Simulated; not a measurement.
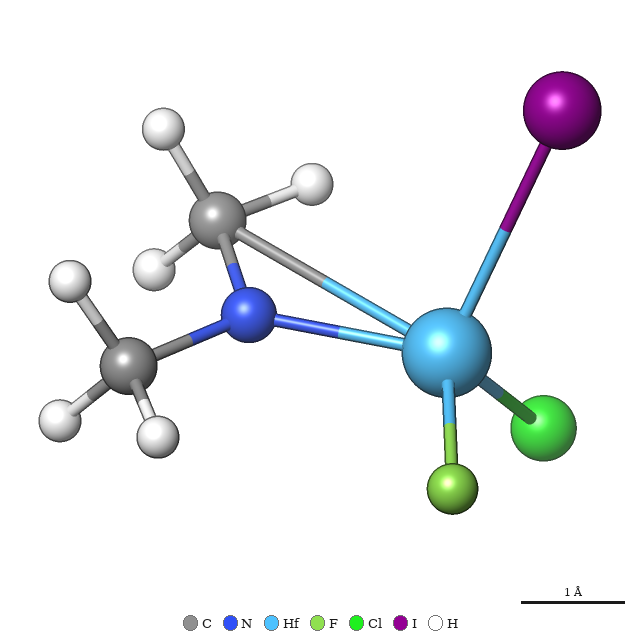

Starting geometry of the run.

The calculation was set up as follows.

```yaml
crystal:
  periodic: [false, false, false]
  atoms:
    - {symbol: C, position_ang: [-0.076211, -0.043698, 1.437820]}
    - {symbol: N, position_ang: [0.041272, -0.220494, 0.005002]}
    - {symbol: C, position_ang: [0.549153, -1.515219, -0.381201]}
    - {symbol: Hf, position_ang: [-0.487471, 1.330128, -1.115376]}
    - {symbol: F, position_ang: [-0.355325, 0.741806, -2.910433]}
    - {symbol: Cl, position_ang: [-2.680893, 1.935024, -0.512555]}
    - {symbol: I, position_ang: [1.278736, 3.337659, -0.557371]}
    - {symbol: H, position_ang: [-0.766178, -0.776532, 1.873937]}
    - {symbol: H, position_ang: [0.899096, -0.142059, 1.930122]}
    - {symbol: H, position_ang: [-0.463280, 0.952865, 1.683375]}
    - {symbol: H, position_ang: [1.552157, -1.683158, 0.031235]}
    - {symbol: H, position_ang: [-0.102672, -2.319229, -0.016430]}
    - {symbol: H, position_ang: [0.611627, -1.597083, -1.468114]}
basis:
  gaussian: {orbitals: def2-SVP}
hamiltonian: {xc: {name: BLYP}}
md: {timestep: 0.5 fs, n_steps: 20, ensemble: nvt_nose_hoover, temperature: 700, initial_velocities: maxwell_boltzmann, seed: 273}
```

Command:

```sh
dft run in.yaml --threads 2 --pin off --events-out ev --progress --plain --max-ram 22528MiB --backend cpu
```

Result (its end):

```
mean field -28303.02419604 eV, -1040.1169547257 hartree, gradient 1.7e-5 eV, S^2 0.000000; 1 other end points of the search recorded, 0 dependent functions left out
the calculation of the forces begins
reference -28303.02464301 eV, -1040.1169711515 hartree; 44, 44 occupied and 118, 118 virtual orbitals, 1809 factors
md step    20: t =    10.00 fs  T =   564.4 K  F+E_penalty+E_count = -28303.02419604 eV  E_kin = 0.802484 eV  conserved = -28302.22306676 eV  (57 SCF iters)
Total energy: -28303.02464301 eV, -1040.1169711515 hartree
Atom 0 at    -0.077081    -0.043215     1.483378 Å, force    -0.678222    -0.066303    -0.520984 eV/Å
Atom 1 at     0.079300    -0.242260     0.008044 Å, force    -0.785914    -0.082611     0.245534 eV/Å
Atom 2 at     0.659235    -1.561897    -0.357872 Å, force     1.843509     2.890374    -0.139663 eV/Å
Atom 3 at    -0.514585     1.362171    -1.125386 Å, force     0.621829    -0.943428     1.089202 eV/Å
Atom 4 at    -0.278373     0.725495    -2.879137 Å, force     0.052953    -0.323561    -1.174551 eV/Å
Atom 5 at    -2.702287     1.907864    -0.505920 Å, force    -0.856290     0.255550     0.166921 eV/Å
Atom 6 at     1.292248     3.309167    -0.558495 Å, force     0.375644     0.509197     0.103252 eV/Å
Atom 7 at    -0.572917    -0.933502     2.004123 Å, force     0.070868     0.816175    -0.504520 eV/Å
Atom 8 at     0.919387     0.055232     1.911981 Å, force     0.654951     0.143806     0.536839 eV/Å
Atom 9 at    -0.641206     0.929511     1.689225 Å, force     0.327218    -0.933091     0.006273 eV/Å
Atom 10 at     1.683898    -1.599661     0.093481 Å, force    -0.056393    -0.244008    -0.128390 eV/Å
Atom 11 at     0.126852    -2.384717     0.005251 Å, force    -1.512913    -1.805003     0.780565 eV/Å
Atom 12 at     0.786995    -1.603197    -1.442203 Å, force    -0.057242    -0.217096    -0.460479 eV/Å
Dipole moment:     0.101347    -0.533111     0.291260 e Å
```

Self-consistency was reached.

Cost: the run behind this (13 atoms in its input) took 94 s of wall time on 2 threads of AMD EPYC 7R13. The host was shared, so the time is rough. The program was a development build.
